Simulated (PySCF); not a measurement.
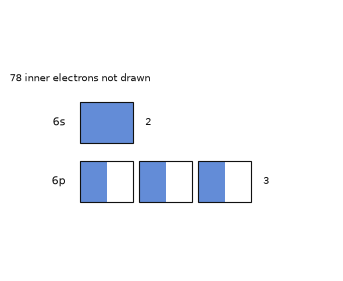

The outer shells of the nominal configuration: a box for each of the 2l + 1 orbitals, shaded by the share of the shell that is filled, with the electron count at the right.

## Run report: Rn³⁺, atomic calculation

Rn³⁺, configuration 1s2 2s2 2p6 3s2 3p6 3d10 4s2 4p6 4d10 4f14 5s2 5p6 5d10 6s2 6p3, multiplicity 4. Computed at this level: unrestricted CCSD(T), cc-pVTZ-PP with ECP60, scalar-relativistic core potential (PySCF).

## Results in brief

| quantity | value |
| --- | --- |
| outcome | converged |
| total energy (valence electrons, under a core potential) | −285.501773 hartree |
| CCSD correlation | −0.062796 hartree |
| (T) correction | −0.001188 hartree |
| CCSD energy | −285.500585 hartree |
| T1 diagnostic | 0.002 |
| hardware | 1 thread of Arm Neoverse V1, 23 GiB of memory available, shared host |

## Input file
```python
from pyscf import gto, scf, dft, mp, cc
import basis_set_exchange as bse
txt = bse.get_basis("cc-pVTZ-PP", elements=["Rn"], fmt="nwchem", header=False)
cut = txt.index("\nECP")
mol = gto.M(atom="Rn 0 0 0", charge=3, spin=3, symmetry="D2h",
            basis=gto.basis.parse(txt[:cut]),
            ecp={"Rn": gto.basis.parse_ecp(txt[cut:])})
mf = scf.UHF(mol)
mf.irrep_nelec = {'Ag': (4, 4), 'B1g': (1, 1), 'B2g': (1, 1), 'B3g': (1, 1), 'B1u': (2, 1), 'B2u': (2, 1), 'B3u': (2, 1)}
mf.kernel()
mycc = cc.CCSD(mf, frozen=9).run()
mycc.ccsd_t()
```

The script is an equivalent of what the driver set up; the driver started from orbitals of its own, so the log can be shorter than this script's would be, and it computed the properties (radii, ⟨L²⟩, response) afterwards. It held the occupations shell by shell, which the script's counts by irreducible representation don't always enforce.

Launched within a batch (the task file carries these settings):
```bash
OMP_NUM_THREADS=1 python <driver script> TASK.json OUT
```

## Output (extracts)
```
CC2 = 0
CCSD nocc = (np.int64(4), np.int64(1)), nmo = (30, 30)
frozen orbitals [[0, 1, 2, 3, 4, 5, 6, 7, 8], [0, 1, 2, 3, 4, 5, 6, 7, 8]]
max_cycle = 100
direct = 0
conv_tol = 1e-08
conv_tol_normt = 1e-06
diis_space = 8
diis_start_cycle = 0
Init t2, MP2 energy = -0.0530347674357313
Init E_corr(UCCSD) = -0.0530347674434517
cycle = 1  E_corr(UCCSD) = -0.0610222882477246  dE = -0.0079875208  norm(t1,t2) = 0.0246924
cycle = 2  E_corr(UCCSD) = -0.0624024922659148  dE = -0.00138020402  norm(t1,t2) = 0.00570825
cycle = 3  E_corr(UCCSD) = -0.0628036319306162  dE = -0.000401139665  norm(t1,t2) = 0.00164454
cycle = 4  E_corr(UCCSD) = -0.0627957717576725  dE = 7.86017294e-06  norm(t1,t2) = 0.000165951
cycle = 5  E_corr(UCCSD) = -0.0627958420470142  dE = -7.02893417e-08  norm(t1,t2) = 1.6558e-05
cycle = 6  E_corr(UCCSD) = -0.0627958244733525  dE = 1.75736617e-08  norm(t1,t2) = 1.20756e-06
cycle = 7  E_corr(UCCSD) = -0.0627958342026804  dE = -9.72932786e-09  norm(t1,t2) = 1.7536e-07
UCCSD converged
E(UCCSD) = -285.5005850605538  E_corr = -0.06279583420268035
UCCSD(T) correction = -0.00118760568906723
```

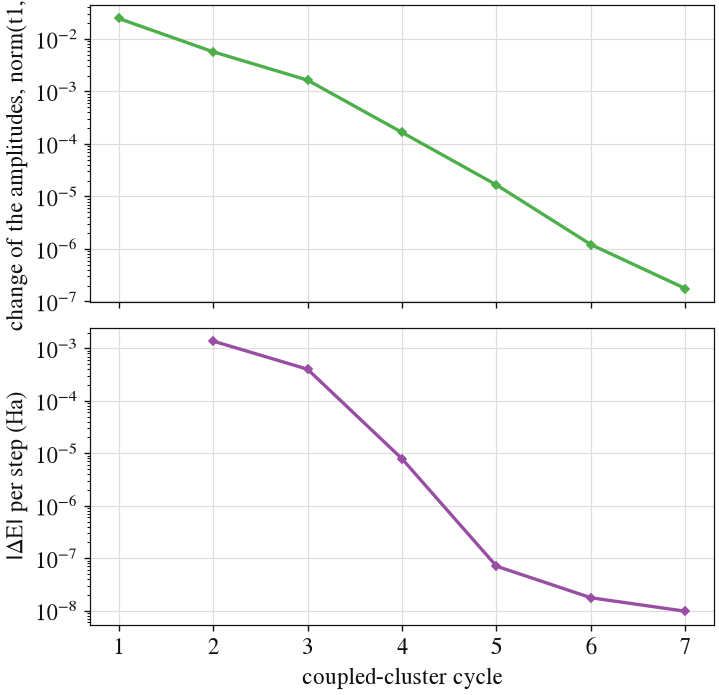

Convergence: change of the amplitudes, norm(t1,t2) and change of the energy from step to step (the smallest changes aren't drawn) against the coupled-cluster cycle. The residual falls at every step. It goes from 0.025 to 1.8×10⁻⁷ in 7 steps.

Cost: the PySCF run behind this took 0.31 s (wall time) on one thread of Arm Neoverse V1. The machine was shared, so the time is rough. Work shared with other runs, such as the integrals, isn't counted.
